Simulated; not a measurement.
# The 1T-SnSe2 monolayer under a gate

Wanted: Fermi level and gate voltage of the 1T-SnSe2 monolayer as it is charged.

Calculated with an electronic-structure code; plane-wave DFT, PBE-D3(BJ), built-in PAW.

## Step 1: Set-up

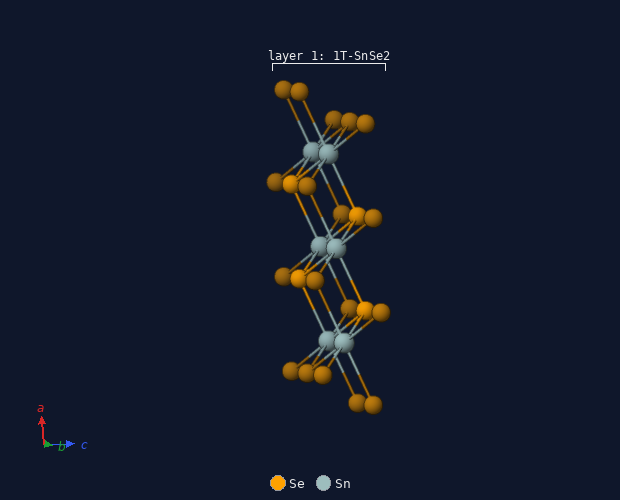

The starting structure, seen from the side, with the c axis across the page (selenium orange, tin teal). 2×1×1 cells are drawn. Some periodic images of atoms are drawn too.

The cell holds 3 atoms: 2 Se and 1 Sn. Cell: a = 3.870 Å, b = 3.870 Å, c = 35.210 Å, α = 90.0°, β = 90.0°, γ = 120.0°. Vacuum lies along c.

## Step 2: Relaxation

The starting cell is a guess, so the in-plane lattice and the atoms are relaxed first, with the slab cut off from its images along the normal.

input.yaml reads:

```yaml
crystal:
  lattice:
    - [3.87, 0.0, 0.0]
    - [-1.935, 3.3515183126, 0.0]
    - [0.0, 0.0, 35.2104890424]
  atoms:
    - { symbol: Se, position: [0.6666666667, 0.3333333333, 0.4700303929] }
    - { symbol: Sn, position: [0.0, 0.0, 0.5] }
    - { symbol: Se, position: [0.3333333333, 0.6666666667, 0.5299696071] }
  periodic: [true, true, false]
kpoints:
  mp_grid: { grid: [12, 12, 1] }
hamiltonian:
  xc: pbe
  dispersion: d3bj
scf:
  occupations: { method: fermi_dirac, width: 0.05 }
  convergence: { dr2_threshold: 1.0e-09 }
relax:
  f_tol: 0.004
  max_steps: 90
  cell: {}
output:
  write_potential: true
  write_density: true
  volumetric_format: npy
```

Started as:

```sh
dft run input.yaml --threads 4 --pin off --max-ram 16384MiB --backend cpu --events-out ev --progress --plain --runs-dir out
```

Numbers of over 12 decimals in the logs are rounded to 6 here.

The log of the run:

```text
Warning: relax.cell: scf.convergence.dr2_threshold = 1e-9 eV is looser than the 2.04549250463e-10 eV advised for a relaxation that steers and ends on the stress (1e-10 eV for each atom of the cell: 3, times the square of relax.cell.stress_2d_tol = 0.05 N/m over 12.1 Å (the atoms' height at the walk's start and 5 Å past either face), 4.129e-2 GPa, over a crystal's default 0.05). What an SCF threshold leaves in a stress goes as its square root, and in the free energy as the threshold itself, and one threshold admits the most on a small cell: [figures from the program's tests cut] Set scf.convergence.dr2_threshold to 2.04549250463e-10 eV or tighter. [rest of the remark cut]
Engine: dft, aarch64-unknown-linux-gnu
Pseudopotentials: kind: paw
Pseudopotential: Se, paw, valence charge 16, recommended cutoff 420 eV (normal), Se.paw
Pseudopotential: Sn, paw, valence charge 14, recommended cutoff 420 eV (normal), Sn.paw
Functional definition: PBE
  parameter kappa = 0.804
  parameter beta = 0.066725
  exchange = pbe_x(kappa = kappa, mu = beta*pi^2/3)
  correlation = pbe_c(beta = beta)
Crystal: 3 atoms, lattice volume = 456.693 Å³
Basis set: ecut = 420 eV, 8985 PW (Γ), exchange–correlation on 54×54×480 points (8 copies of the dense FFT grid, shifted against one another)
Bands: 28, of which v1, the nominal top of the filled ones, is band 23 counted from 1 (22 counted from 0)
Symmetry: 12 space group operations
Space group: P-3m1 (ITA 164), of the structure as read, at distance tolerance 7.7e-5 Å
k-points: 19 of 144
Non-local potential: Se, projectors of the file, l = 0: 2, l = 1: 2, l = 2: 3, l = 3: 1
Non-local potential: Sn, projectors of the file, l = 0: 2, l = 1: 2, l = 2: 2, l = 3: 2
PAW form: soft (Blöchl's): semilocal exchange-correlation on the pseudo side does not see the compensation charge
PAW one-centre angular grid: Se, 590 points (default); XC on 64 Gauss nodes
PAW one-centre angular grid: Sn, 590 points (default); XC on 64 Gauss nodes
Initial density: superposition of atomic densities (neutral atoms: chi_scale 0, normalization atom), corrected by the library's trained network
Initial wavefunctions: pseudopotential atomic-orbital guess
Functional: x = pbe(κ = 0.804, μ = 0.219515), c = pbe(β = 0.066725)
SCF iter   1: F=—  HF=-16961.331992 eV  |F-HF|=—  |Δ(HF+E_count)|=         —  Δρ=1.57e-3  dr2=2.12e-2  ethr=1.77e-3  ⟨swp⟩=16.6  Hψ=4083  notcnv=0
preconditioner: auto → Resta (q_TF=auto, 1.861 Å⁻¹)  ε∞=1.4  [insulator: Δε(μ)=0.684 eV  Ē_g=10.907 eV  σ=0.050 eV  W_gap=1.00  n_scr=20 (ndim 8)  ℏωp=7.0 eV  f_vac=0.827  D(μ)=0.00/eV (n_scr^D=0)  ε∞_Penn≈1.4  vacuum switching on, ρ_ref=8.6e-3 e/Å³]
SCF iter   2: F=—  HF=-16961.325277 eV  |F-HF|=—  |Δ(HF+E_count)|=   6.71e-3  Δρ=4.69e-4  dr2=9.08e-4  ethr=4.61e-5  ⟨swp⟩=4.2  Hψ=1426  notcnv=0  defer=16
SCF iter   3: F=—  HF=-16961.325564 eV  |F-HF|=—  |Δ(HF+E_count)|=   2.87e-4  Δρ=2.20e-4  dr2=1.38e-4  ethr=1.97e-6  ⟨swp⟩=3.4  Hψ=1124  notcnv=0  defer=16
SCF iter   4: F=—  HF=-16961.325731 eV  |F-HF|=—  |Δ(HF+E_count)|=   1.67e-4  Δρ=4.73e-5  dr2=9.55e-6  ethr=3.00e-7  ⟨swp⟩=3.4  Hψ=1031  notcnv=0  defer=16
SCF iter   5: F=—  HF=-16961.325734 eV  |F-HF|=—  |Δ(HF+E_count)|=   2.95e-6  Δρ=9.91e-6  dr2=3.81e-7  ethr=2.08e-8  ⟨swp⟩=3.5  Hψ=1111  notcnv=0  defer=16
SCF iter   6: F=—  HF=-16961.325759 eV  |F-HF|=—  |Δ(HF+E_count)|=   2.51e-5  Δρ=2.67e-6  dr2=2.00e-8  ethr=8.28e-10  ⟨swp⟩=3.1  Hψ=1043  notcnv=0  defer=16
SCF iter   7: F=-16961.325759 eV  HF=-16961.325759 eV  |F-HF|=6.11e-9  |Δ(HF+E_count)|=   4.30e-8  Δρ=3.65e-7  dr2=5.54e-10  ethr=2.17e-12  ⟨swp⟩=11.0  Hψ=4586  notcnv=0
SCF 1 converged in 7 iterations: F = -16961.325759 eV  dr2 = 5.54e-10
  greatest PAW one-centre occupation: 1.000 electrons in one spin orbital (limit 2), on the Se atom at site 2 (counted from 0), in its partial waves of l = 2
relax step   1: F+E_penalty+E_count = -16961.32575913 eV  Δ(F+E_penalty+E_count) = +0.000e0 eV  max|allowed force component| = 5.210e0 eV/Å  Δτ_max = 0.0000 Å  P = +17.963 N/m  Ω = 456.693 Å³  fix = [c, alpha, beta]  reactions: c +0.000 N/m  (7 SCF iters, accepted)
Crystal: 3 atoms, lattice volume = 464.542 Å³
Basis set: ecut = 420 eV, 9189 PW (Γ), exchange–correlation on 54×54×480 points (8 copies of the dense FFT grid, shifted against one another)
Initial density: handed on by an earlier stage of this run
Initial wavefunctions: those handed on with the density
iter 1 solved again at ethr=1.63e-4 eV; its pass at ethr=3.10e-3 eV (dr2=7.48e-2 eV) is discarded
SCF iter   1: F=—  HF=-16963.125519 eV  |F-HF|=—  |Δ(HF+E_count)|=         —  Δρ=3.83e-3  dr2=7.34e-2  ethr=1.63e-4  ⟨swp⟩=2.4  Hψ=4024  notcnv=0
preconditioner: auto → Resta (q_TF=auto, 1.856 Å⁻¹)  ε∞=1.4  [insulator: Δε(μ)=1.163 eV  Ē_g=10.338 eV  σ=0.050 eV  W_gap=1.00  n_scr=20 (ndim 8)  ℏωp=6.9 eV  f_vac=0.820  D(μ)=0.00/eV (n_scr^D=0)  ε∞_Penn≈1.4  vacuum switching on, ρ_ref=7.8e-3 e/Å³]
SCF iter   2: F=—  HF=-16963.107788 eV  |F-HF|=—  |Δ(HF+E_count)|=   1.77e-2  Δρ=1.76e-3  dr2=7.79e-3  ethr=1.60e-4  ⟨swp⟩=3.5  Hψ=900  notcnv=0
SCF iter   3: F=—  HF=-16963.106723 eV  |F-HF|=—  |Δ(HF+E_count)|=   1.06e-3  Δρ=7.72e-4  dr2=1.76e-3  ethr=1.69e-5  ⟨swp⟩=3.8  Hψ=1237  notcnv=0
SCF iter   4: F=—  HF=-16963.106913 eV  |F-HF|=—  |Δ(HF+E_count)|=   1.90e-4  Δρ=1.13e-4  dr2=5.20e-5  ethr=3.83e-6  ⟨swp⟩=3.2  Hψ=971  notcnv=0
SCF iter   5: F=—  HF=-16963.106948 eV  |F-HF|=—  |Δ(HF+E_count)|=   3.51e-5  Δρ=4.06e-5  dr2=6.06e-6  ethr=1.13e-7  ⟨swp⟩=3.2  Hψ=1149  notcnv=0
SCF iter   6: F=—  HF=-16963.106947 eV  |F-HF|=—  |Δ(HF+E_count)|=   1.00e-6  Δρ=7.13e-6  dr2=1.21e-7  ethr=1.32e-8  ⟨swp⟩=3.0  Hψ=1134  notcnv=0
SCF iter   7: F=—  HF=-16963.106969 eV  |F-HF|=—  |Δ(HF+E_count)|=   2.24e-5  Δρ=1.88e-6  dr2=1.86e-8  ethr=2.64e-10  ⟨swp⟩=4.6  Hψ=1457  notcnv=0
SCF iter   8: F=—  HF=-16963.106969 eV  |F-HF|=—  |Δ(HF+E_count)|=   3.81e-9  Δρ=4.78e-7  dr2=1.07e-9  ethr=4.05e-11  ⟨swp⟩=2.2  Hψ=810  notcnv=0
SCF iter   9: F=-16963.106969 eV  HF=-16963.106969 eV  |F-HF|=6.55e-11  |Δ(HF+E_count)|=  7.49e-10  Δρ=9.40e-8  dr2=3.61e-11  ethr=2.17e-12  ⟨swp⟩=12.7  Hψ=3909  notcnv=0
SCF 2 converged in 9 iterations: F = -16963.106969 eV  dr2 = 3.61e-11
relax step   2: F+E_penalty+E_count = -16963.10696929 eV  Δ(F+E_penalty+E_count) = -1.781e0 eV  max|allowed force component| = 3.093e0 eV/Å  Δτ_max = 0.1950 Å  P = +6.887 N/m  Ω = 464.542 Å³  energy of the carried Pulay correction = -5.256e-4 eV  fix = [c, alpha, beta]  reactions: c +0.000 N/m  (9 SCF iters, accepted)
Crystal: 3 atoms, lattice volume = 462.517 Å³
[...]
SCF iter   3: F=—  HF=-16963.948616 eV  |F-HF|=—  |Δ(HF+E_count)|=   9.45e-4  Δρ=4.87e-4  dr2=2.31e-3  ethr=1.84e-5  ⟨swp⟩=4.0  Hψ=1254  notcnv=0
SCF iter   4: F=—  HF=-16963.948259 eV  |F-HF|=—  |Δ(HF+E_count)|=   3.56e-4  Δρ=1.26e-4  dr2=6.40e-5  ethr=5.02e-6  ⟨swp⟩=2.9  Hψ=748  notcnv=0
SCF iter   5: F=—  HF=-16963.948257 eV  |F-HF|=—  |Δ(HF+E_count)|=   2.65e-6  Δρ=4.38e-5  dr2=9.41e-6  ethr=1.39e-7  ⟨swp⟩=3.3  Hψ=1137  notcnv=0
SCF iter   6: F=—  HF=-16963.948258 eV  |F-HF|=—  |Δ(HF+E_count)|=   1.52e-6  Δρ=9.40e-6  dr2=2.45e-7  ethr=2.04e-8  ⟨swp⟩=3.0  Hψ=1048  notcnv=0
SCF iter   7: F=—  HF=-16963.948279 eV  |F-HF|=—  |Δ(HF+E_count)|=   2.10e-5  Δρ=1.59e-6  dr2=1.85e-8  ethr=5.34e-10  ⟨swp⟩=3.6  Hψ=1239  notcnv=0
SCF iter   8: F=—  HF=-16963.948279 eV  |F-HF|=—  |Δ(HF+E_count)|=   1.59e-9  Δρ=4.25e-7  dr2=1.20e-9  ethr=4.01e-11  ⟨swp⟩=3.3  Hψ=893  notcnv=0
SCF iter   9: F=-16963.948279 eV  HF=-16963.948279 eV  |F-HF|=3.27e-11  |Δ(HF+E_count)|=  5.35e-10  Δρ=5.66e-8  dr2=1.67e-11  ethr=2.17e-12  ⟨swp⟩=10.6  Hψ=3446  notcnv=0
SCF 3 converged in 9 iterations: F = -16963.948279 eV  dr2 = 1.67e-11
relax step   3: F+E_penalty+E_count = -16963.94827909 eV  Δ(F+E_penalty+E_count) = -8.413e-1 eV  max|allowed force component| = 1.267e0 eV/Å  Δτ_max = 0.1947 Å  P = +1.131 N/m  Ω = 462.517 Å³  energy of the carried Pulay correction = -3.909e-4 eV  fix = [c, alpha, beta]  reactions: c +0.000 N/m  (9 SCF iters, accepted)
[...]
relax step   4: F+E_penalty+E_count = -16964.10408585 eV  Δ(F+E_penalty+E_count) = -1.558e-1 eV  max|allowed force component| = 4.843e-1 eV/Å  Δτ_max = 0.2000 Å  P = -1.274 N/m  Ω = 453.122 Å³  energy of the carried Pulay correction = +2.422e-4 eV  fix = [c, alpha, beta]  reactions: c -0.000 N/m  (9 SCF iters, accepted)
[...]
relax step   5: F+E_penalty+E_count = -16964.13193398 eV  Δ(F+E_penalty+E_count) = -2.785e-2 eV  max|allowed force component| = 4.293e-2 eV/Å  Δτ_max = 0.0475 Å  P = -0.533 N/m  Ω = 451.640 Å³  energy of the carried Pulay correction = +3.432e-4 eV  fix = [c, alpha, beta]  reactions: c -0.000 N/m  (7 SCF iters, accepted)
[...]
relax step   6: F+E_penalty+E_count = -16964.13417078 eV  Δ(F+E_penalty+E_count) = -2.237e-3 eV  max|allowed force component| = 1.150e-2 eV/Å  Δτ_max = 0.0016 Å  P = -0.193 N/m  Ω = 448.580 Å³  energy of the carried Pulay correction = +5.529e-4 eV  fix = [c, alpha, beta]  reactions: c -0.000 N/m  (6 SCF iters, accepted)
[...]
relax step   7: F+E_penalty+E_count = -16964.13479940 eV  Δ(F+E_penalty+E_count) = -6.286e-4 eV  max|allowed force component| = 5.982e-3 eV/Å  Δτ_max = 0.0038 Å  P = +0.001 N/m  Ω = 446.235 Å³  energy of the carried Pulay correction = +7.146e-4 eV  fix = [c, alpha, beta]  reactions: c +0.000 N/m  (6 SCF iters, accepted)
[...]
relax step   8: F+E_penalty+E_count = -16964.13480927 eV  Δ(F+E_penalty+E_count) = -9.868e-6 eV  max|allowed force component| = 1.489e-4 eV/Å  Δτ_max = 0.0007 Å  P = -0.001 N/m  Ω = 446.156 Å³  energy of the carried Pulay correction = +7.201e-4 eV  fix = [c, alpha, beta]  reactions: c -0.000 N/m  (5 SCF iters, accepted)
Initial wavefunctions: pseudopotential atomic-orbital guess (no wavefunctions were taken with the density)
iter 1 solved again at ethr=1.50e-6 eV; its pass at ethr=3.10e-3 eV (dr2=6.92e-4 eV) is discarded
SCF iter   1: F=—  HF=-16964.134448 eV  |F-HF|=—  |Δ(HF+E_count)|=         —  Δρ=8.99e-6  dr2=8.24e-8  ethr=1.50e-6  ⟨swp⟩=4.4  Hψ=5289  notcnv=0
eigensolver tolerance schedule: the retry pair's looser diagonalisation over-reported the residual by 8396.90 of it (diagonalisation noise at an unbounded share of the residual, at the tolerance the schedule requests for it); recorded, not acted on — ethr = c·dr2/N_el stays at c = 1.0e-1
SCF iter   2: F=—  HF=-16964.134438 eV  |F-HF|=—  |Δ(HF+E_count)|=   9.92e-6  Δρ=5.02e-6  dr2=5.93e-8  ethr=1.79e-10  ⟨swp⟩=5.4  Hψ=1819  notcnv=0
SCF iter   3: F=—  HF=-16964.134438 eV  |F-HF|=—  |Δ(HF+E_count)|=   2.60e-8  Δρ=2.30e-6  dr2=2.09e-8  ethr=1.29e-10  ⟨swp⟩=2.2  Hψ=790  notcnv=0
SCF iter   4: F=—  HF=-16964.134438 eV  |F-HF|=—  |Δ(HF+E_count)|=   6.43e-9  Δρ=7.00e-7  dr2=1.12e-9  ethr=4.54e-11  ⟨swp⟩=2.9  Hψ=742  notcnv=0
SCF iter   5: F=-16964.134438 eV  HF=-16964.134438 eV  |F-HF|=1.82e-11  |Δ(HF+E_count)|=  9.31e-10  Δρ=1.23e-7  dr2=4.12e-11  ethr=2.17e-12  ⟨swp⟩=16.6  Hψ=4211  notcnv=0
SCF 9 converged in 5 iterations: F = -16964.134438 eV  dr2 = 4.12e-11
relax step   9: F+E_penalty+E_count = -16964.13443849 eV  Δ(F+E_penalty+E_count) = +3.708e-4 eV  max|allowed force component| = 3.909e-4 eV/Å  Δτ_max = 0.0000 Å  P = -0.019 N/m  Ω = 446.156 Å³  fix = [c, alpha, beta]  reactions: c -0.000 N/m  stress off target by 1.92e-2 N/m on what of the cell is left free  SCF on the basis re-selected at this cell (its energy is not comparable with the rows above)  (5 SCF iters)
basis re-selected at this cell: Δ(F+E_penalty+E_count) = +3.708e-4 eV, ΔP = -0.019 N/m vs the last step (what re-selecting the basis moved, of the pressure what is left beyond the Pulay correction that the steps carried, after the strain that the cell walked since its last selection, with what the two solves' SCF thresholds leave and, on support functions, any second-order correction that the steps lacked; it is no m [...]
SCF converged after 5 iterations
Free energy (F): -16964.134438 eV
Harris-Foulkes:  -16964.134438 eV  (|F-HF|=1.82e-11)
Internal energy: -16964.134403 eV  (E = F + TS)
E sigma→0 (E₀):  -16964.134421 eV
Entropy (-TS):   -0.000035 eV (-0.012 meV/atom)
Fermi energy:    -5.550778 eV
--- Per-component energies (eV) ---
  E_band       = -1498.945674
  E_kinetic    = 423.823786
  E_local      = -114115.279233  (includes V_loc(G=0)·N_el)
  E_nonlocal   = -1222.406391
  E_hartree    = 56815.207094
  E_xc         = -589.167802
  E_vxc        = -290.403608  (∫ρ·V_xc dr)
  E_paw        = -7963.857359  (= ΣΔE_a)
  E_vpaw       = 74.906780  (= ΣTr[D̂ρ^β])
  E_aug_tail   = -0.001214  (compensation charges beyond the density's cutoff)
  E_ewald      = 49688.303653
  E_disp       = -0.756938  (pairwise vdW)
  E_smearing   = -0.000035  (= −TS)
  E_closure    = 0.000000  (closes the sum)
  Σ components = -16964.134438   (vs F -16964.134438, Δ=0.00e0)
--- Forces (eV/Å), atoms counted from 1 ---
  atom   1  Se     0.00000000    -0.00000000    -0.00039094
  atom   2  Sn    -0.00000000     0.00000000     0.00000000
  atom   3  Se    -0.00000000     0.00000000     0.00039094
  max |Σ_I F_I| component: 9.25e-18 eV/Å
--- 2D stress c σ (N/m, compression-positive) ---
       -0.019161      -0.000000       0.000000
       -0.000000      -0.019161       0.000000
        0.000000       0.000000      -0.000000
  P = ½ c Tr σ = -0.0192 N/m
--- Band table (eV; the first three rows and the last of 19) ---
  k-point 0: bands = [... 19 lower, -6.4231, -6.4231, -6.0366, -6.0366, -4.3683, -2.8431, -1.3368, -1.3368, ... 1 higher]
  k-point 1: bands = [... 19 lower, -7.0457, -6.6554, -6.4054, -5.9738, -3.9856, -2.4008, -1.5090, -1.1755, ... 1 higher]
  k-point 2: bands = [... 19 lower, -7.2304, -7.0808, -6.9459, -5.9774, -3.7241, -2.1026, -1.0258, -0.8002, ... 1 higher]
  k-point 18: bands = [... 19 lower, -9.6070, -9.2415, -6.8508, -6.8508, -4.1804, -0.7583, -0.7583, 0.6143, ... 1 higher]
  the weakly bound empty levels are not read free of the cell's end (no_gap_told)
--- Relaxed structure (8 steps of the walk, 8 accepted, 1 SCFs on fresh bases) ---
  F+E_penalty+E_count = -16964.13443849 eV   max|allowed force component| = 3.909e-4 eV/Å   (the final SCF, on the basis selected at the relaxed cell)
  cell:  # Å, volume = 446.1555 Å³
    - [3.825091, 0, 0]
    - [-1.912546, 3.312626, 0]
    - [0, 0, 35.2104890424]
  atoms:
    - { symbol: Se, position: [0.666667, 0.333333, 0.454550] }
    - { symbol: Sn, position: [0, 0, 0.500000] }
    - { symbol: Se, position: [0.333333, 0.666667, 0.545450] }
```

Wall time 32 s (4 threads of Arm Neoverse V1, shared host); peak memory 0.86 GiB; 2 min of CPU time.

Relaxation path:

```
step  energy less that of the first step (eV)  largest force component (eV/Å)  volume (Å³)
   1                                   0.0000                          5.2102       456.69
   2                                  -1.7812                          3.0933       464.54
   3                                  -2.6225                          1.2672       462.52
   4                                  -2.7783                          0.4843       453.12
   5                                  -2.8062                          0.0429       451.64
   6                                  -2.8084                          0.0115       448.58
   7                                  -2.8090                          0.0060       446.24
   8                                  -2.8090                          0.0001       446.16
  9*                                  -2.8087                          0.0004       446.16
```

Relaxation steps marked * repeat the geometry before them on a plane-wave basis chosen anew for their cell, so energy and pressure can jump there.

The run keeps the 12 symmetry operations that it works with, so distortions that break them were not tested.

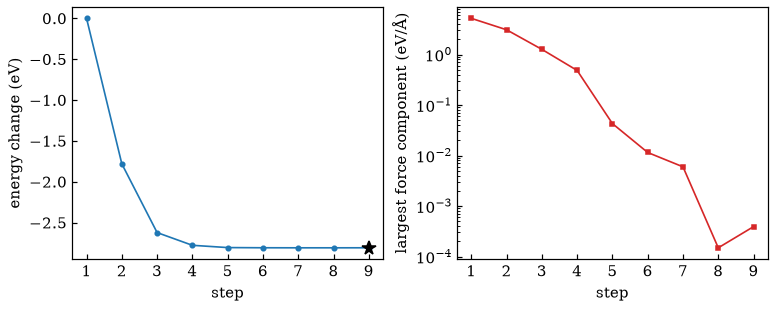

Energy and largest force along the relaxation. Stars mark steps on a basis chosen anew.

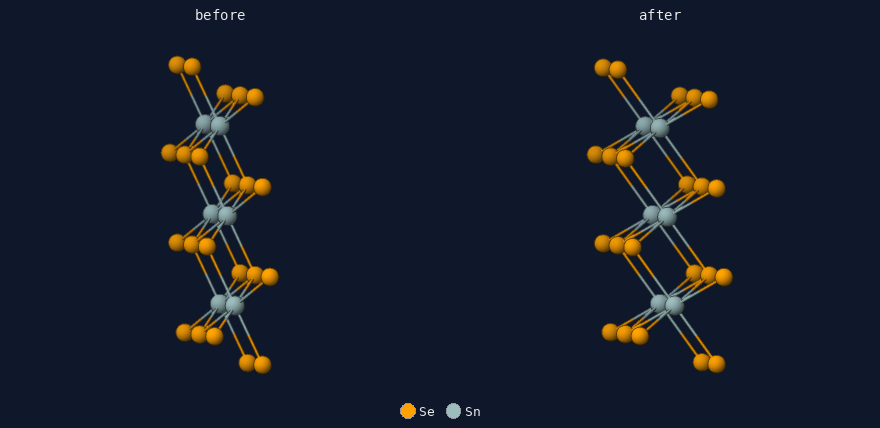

Before and after, at one scale.

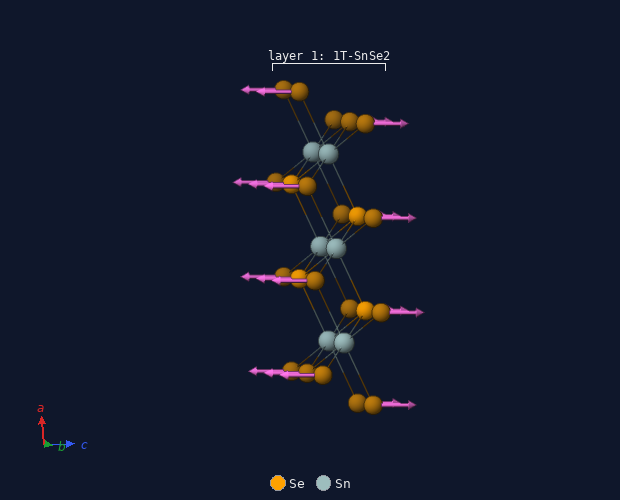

Displacements in the relaxation, exaggerated, measured against the changing cell; the longest in the cell stands for 0.55 Å. 2×1×1 cells are drawn. Some periodic images of atoms are drawn too.

```
cell as run  before  after  change
      a (Å)   3.870  3.825  -1.2 %
      b (Å)   3.870  3.825  -1.2 %
```

The atoms that moved most (Å, along periodic axes as changes of fractional coordinates times the final cell, across vacuum about the mean position):

```
atom     dx     dy      dz  length
 Se1  0.000  0.000  -0.545   0.545
 Se3  0.000  0.000   0.545   0.545
```

The relaxed structure:

```cif
data_structure
_symmetry_space_group_name_H-M 'P 1'
_symmetry_Int_Tables_number 1
_cell_length_a 3.8251
_cell_length_b 3.8251
_cell_length_c 35.2105
_cell_angle_alpha 90.000
_cell_angle_beta 90.000
_cell_angle_gamma 120.000
_cell_volume 446.16
loop_
_atom_site_label
_atom_site_type_symbol
_atom_site_fract_x
_atom_site_fract_y
_atom_site_fract_z
_atom_site_occupancy
Se1 Se 0.66667 0.33333 0.45455 1
Sn2 Sn 0.00000 0.00000 0.50000 1
Se3 Se 0.33333 0.66667 0.54545 1
```

The lattice constant a goes from 3.870 to 3.825 Å.

[end of part 1 of 3]

[Logs are printed without paths, hosts, clocks, repeated set-up lines and the standing remarks that a program may print on its own settings, such as how far it seeks lower states.]

[Hosts, paths, dates, database ids (printed as entryN), source tags and the programs' standing remarks are cut or masked in the printed files.]

[Maps of the electrostatic potential energy from the program leave out the sawtooth potential of an applied field or a dipole correction, so their vacuum need not be flat; planar profiles and work functions include it.]
